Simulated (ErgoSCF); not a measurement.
# UHF/6-311G(d,p) (Cartesian functions) run of CH4Se (SMILES C[SeH])

What is the energy change on altering one bond length of CH4Se at UHF/6-311G** (Cartesian functions)? 

The results are computed with ErgoSCF 3.8.

4 further runs of the same task are left out: 2 that didn't finish, 2 set aside as unsound or not needed.

## 1. The structure to begin with

The species is CH4Se (6 atoms), meant as a singlet with charge 0. SMILES: `C[SeH]`. The shape is that of a PBE0-D4/def2-TZVP optimisation.

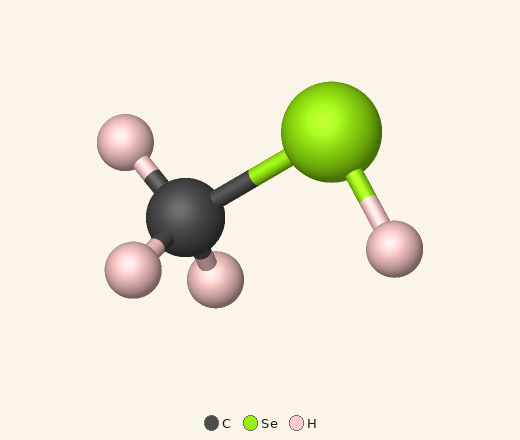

The structure, seen from a chosen angle (carbon dark grey, selenium green, hydrogen pink).

## 2. A single-point energy at UHF/6-311G(d,p) (Cartesian functions)

molecule.xyz reads:

```xyz
6
CH4Se
C     -0.134400    -0.353500    -0.393800
Se     0.854300     0.256800     1.170700
H     -1.197900    -0.413200    -0.174800
H      0.243900    -1.350000    -0.617200
H      0.051300     0.300400    -1.242700
H      0.182800     1.559600     1.257800
```

ergo.in reads:

```
# single point, CH4Se
set_nthreads(1)
molecule "molecule.xyz"
scf.starting_guess_disturbance = 0.05
scf.force_unrestricted = 1
tmpdir = "."
use_6_d_functions = 1
scf.output_mulliken_pop = 1
scf.use_diagonalization = 1
scf.max_number_of_iterations = 100
basis = "6-311Gss"
run "HF"
```

Started as:

```console
$ ergo ergo.in
```

The program printed:

```text
[...]
INMA  use_6_d_functions := 1
[...]
INSC Energy   1 =      -1198.41186770161
[...]
INDE E_LUMO =          0.11907780837
[...]
INSC Energy  22 =      -2440.00190897273  ( diff     -0.000000000007731 )
[...]
RESC CONVERGED after  22 iterations.
RESC FINAL ENERGY:      -2440.00190897273
RESC FINAL <S2> =          0.00000000001
[...]
INSC SCF: dipole_moment_x [atomic units] =      -0.41703933
INSC SCF: dipole_moment_y [atomic units] =       0.02628739
INSC SCF: dipole_moment_z [atomic units] =      -0.46994678
[...]
```

Run time: 65 s. Hardware: 1 thread of Arm Neoverse V2, shared host; peak memory 0.26 GiB.

## 3. The distorted shape, same level

geom.xyz reads:

```xyz
6
CH4Se
C     -0.100813    -0.418664    -0.398157
Se     0.887887     0.191636     1.166343
H     -1.164313    -0.478364    -0.179157
H      0.277487    -1.415164    -0.621557
H      0.084887     0.235236    -1.247057
H      0.182800     1.559600     1.257800
```

ergo.in reads:

```
set_nthreads(1)
scf.max_number_of_iterations = 100
scf.use_diagonalization = 1
scf.starting_guess_disturbance = 0.05
basis = "6-311Gss"
scf.force_unrestricted = 1
charge = 0
scf.output_mulliken_pop = 1
use_6_d_functions = 1
tmpdir = "."
molecule "geom.xyz"
run "HF"
```

Started as:

```console
$ ergo < ergo.in
```

The program printed:

```text
[...]
INMA  use_6_d_functions := 1
[...]
INSC Energy   1 =      -1197.96893140709
[...]
INDE E_LUMO =          0.11229654924
[...]
INSC Energy  22 =      -2439.99902520444  ( diff     -0.000000000008185 )
[...]
RESC CONVERGED after  22 iterations.
RESC FINAL ENERGY:      -2439.99902520444
RESC FINAL <S2> =          0.00000000000
[...]
INSC SCF: dipole_moment_x [atomic units] =      -0.40746646
INSC SCF: dipole_moment_y [atomic units] =       0.00151666
INSC SCF: dipole_moment_z [atomic units] =      -0.47533502
[...]
```

Wall time 65 s (1 thread of Arm Neoverse V2, shared host); peak memory 0.26 GiB.

## 4. Outcome

At UHF/6-311G** (Cartesian functions):

```
                                                          quantity           value
                                         first shape: total energy  -2440.00191 Eh
                                        first shape: dipole moment          1.60 D
                                     distorted shape: total energy  -2439.99903 Eh
                                    distorted shape: dipole moment          1.59 D
energy change with the Se2–H6 bond stretched from 1.468 to 1.542 Å        0.078 eV
```

With the Se2–H6 bond stretched from 1.468 to 1.542 Å the energy rises by 0.08 eV (7.6 kJ/mol). The first shape isn't relaxed at this level, so the change isn't measured from a minimum.
